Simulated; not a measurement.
# CH8BN: what the fields show

```xyz
11

B     0.1025   -0.2358    0.0672
H     0.4452    0.6487    0.8357
H     0.9837   -0.5783   -0.7053
H    -0.9659   -0.0156   -0.4815
N    -0.1798   -1.5630    1.0256
H    -0.5166   -2.2985    0.4259
C     0.9706   -2.0289    1.8020
H     1.7757   -2.2821    1.1176
H     1.3076   -1.2222    2.4471
H     0.7170   -2.8999    2.4071
H    -0.9438   -1.3315    1.6393
```

These are results of RHF/def2-SVP, not measurements.

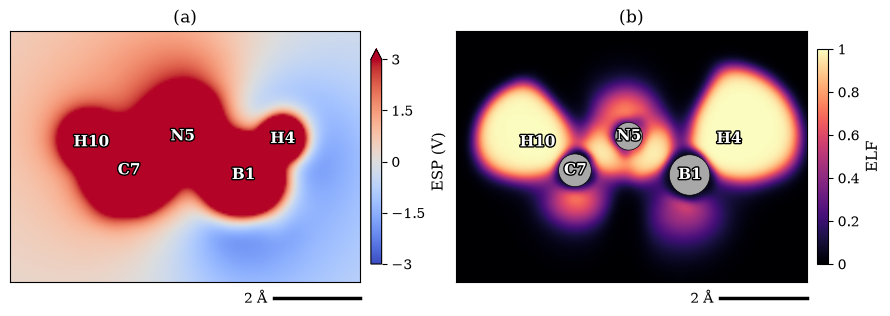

Figure 1. (a) molecular electrostatic potential; (b) electron localisation function on the plane of atoms H4, B1 and N5. Grey discs cover the atomic cores in the ELF map.

Question: Interpret the plot.

Answer: The plane passes through B, H, N and C nuclei.
C–N (1.46 Å): the ELF peaks at about 0.95 between the atoms: a covalent bond.
B–N (1.66 Å): the ELF peaks at about 0.95 between the atoms, as expected for a shared but strongly polarised pair.
C–H (1.09 Å): the ELF climbs to about 1 towards the hydrogen, as it does in any bond to H (an ordinary covalent bond to hydrogen).
B–H (1.22 Å): the ELF climbs to about 1 towards the hydrogen; a covalent bond by its length.
In this plane, outside the dense part of the molecule, the potential is most negative (−1.9 V) near H2, which lies off the plane.

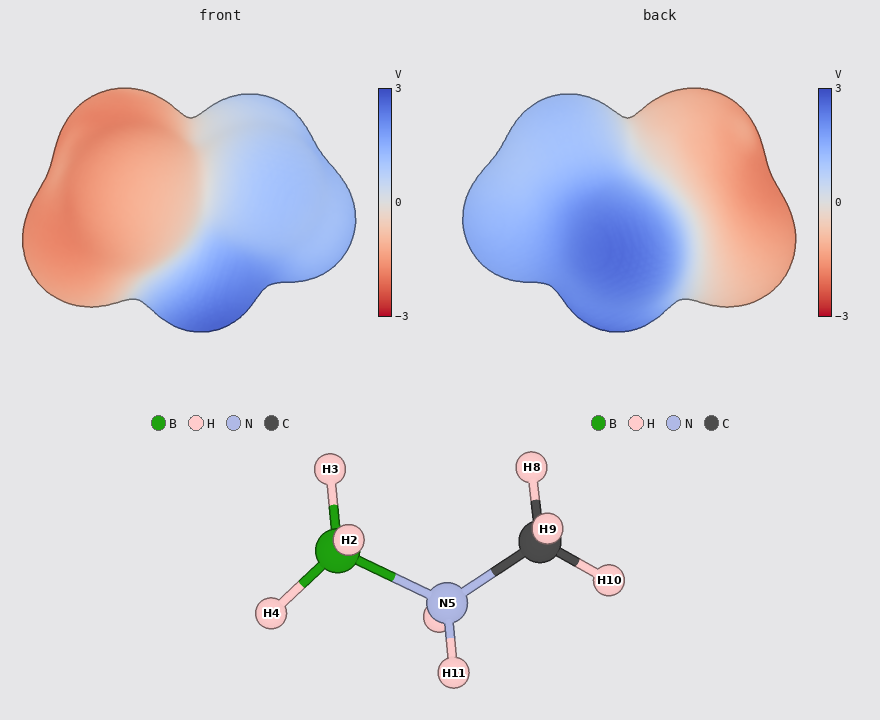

Figure 2. The molecular electrostatic potential painted on the density surface at 0.002 e/bohr³, seen from the front and from behind; the colour scale runs from red (negative) to blue (positive). The bare structure is drawn below in the same view.

Question: Describe the electrostatic potential map.

Answer: The most negative region (about −1.8 V) lies over H2, the most positive (about +2.6 V) over H6 and H11.

Time and hardware: the run behind this (11 atoms in its input) needed 25 s (wall time) on one thread of Arm Neoverse V1, with a peak memory of 0.12 GiB. The command was `dft run input.yaml --threads 1 --pin off --max-ram 2048MiB --backend cpu --events-out ev --progress --plain --runs-dir out`. The host was shared, so the time is rough. The program was a development build.
